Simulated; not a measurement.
# S on Ir(111): the work function

The potential energy of an electron, averaged over planes parallel to the surface, for a clean slab of Ir(111) and one with S on its upper face (PBE). Zero is each slab's Fermi level.

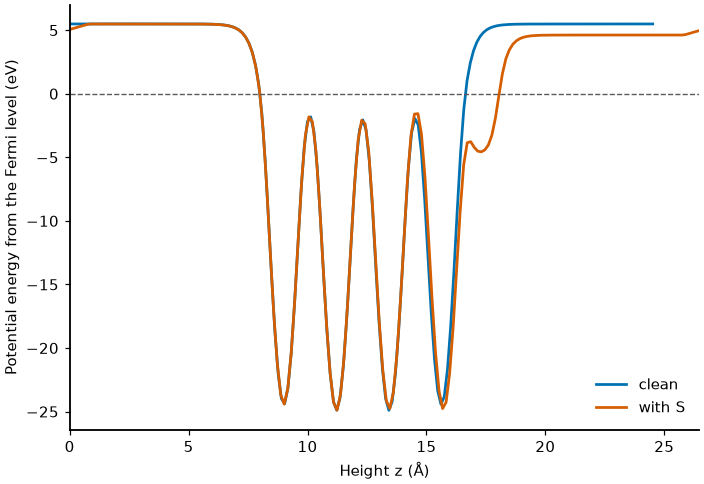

There is one S atom to 12.8 Å² of surface. S lowers the work function of the covered face from 5.49 to 4.62 eV; the bare lower face of the same slab stays at 5.49 eV. A drop means that the layer carries a dipole with its positive end outwards, of 0.06 e Å for each adsorbate. The slopes at the cell's edges are the counter-step of the dipole correction.

Unless a measurement is named, the values are calculated.

Measured cost of the runs behind these results (PBE, cutoff 420 eV), all on 4 threads of Arm Neoverse V1, shared host:

| run | formula | atoms | k-mesh | wall time |
| --- | --- | --- | --- | --- |
| relaxation of atoms | Ir | 4 | 12×12×1 | 11 s |
| relaxation of atoms and DOS | Ir8S | 18 | 6×6×1 | 4.7 min |
